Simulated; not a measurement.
```json
{"atom": "C", "x (Å)": "0.1908", "y (Å)": "0.3033", "z (Å)": "0.1234"}
{"atom": "Li", "x (Å)": "0.5290", "y (Å)": "-1.7889", "z (Å)": "0.7474"}
{"atom": "O", "x (Å)": "-0.5237", "y (Å)": "-0.7126", "z (Å)": "-0.2000"}
{"atom": "O", "x (Å)": "1.4473", "y (Å)": "-0.1889", "z (Å)": "0.8662"}
{"atom": "H", "x (Å)": "0.5159", "y (Å)": "1.0230", "z (Å)": "-0.6456"}
{"atom": "H", "x (Å)": "1.6661", "y (Å)": "0.4593", "z (Å)": "1.5402"}
```

Geometry: B3LYP-D3(BJ)/6-311G**.

The calculation used isolated molecule in a Gaussian basis; Kohn-Sham density functional theory, functional PBE0.

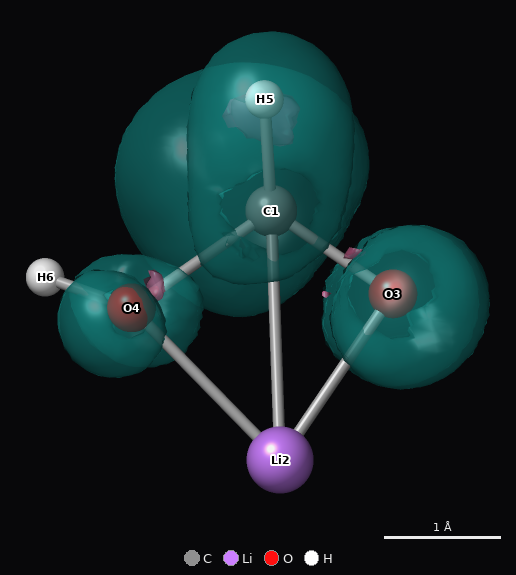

CH2LiO2 (doublet). Isosurfaces of the spin density (α minus β) at +0.015 (teal) and −0.015 e/Å³ (pink), seen across its widest extent.

> Which atoms carry the spin?

The unpaired spin (1 electron) lies mostly on C1 (about 0.6), O3 (about 0.2) and H5 (about 0.1), in electrons by Hirshfeld's partition.

Timing: the run behind this (6 atoms in its input) took 3.6 s on 2 threads of Arm Neoverse V2. Launch command: `dft run input.yaml --threads 2 --pin off --max-ram 4350MiB --events-out events.jsonl --progress --plain --runs-dir runs`. The host was shared, so the time is rough. The program was a development build.
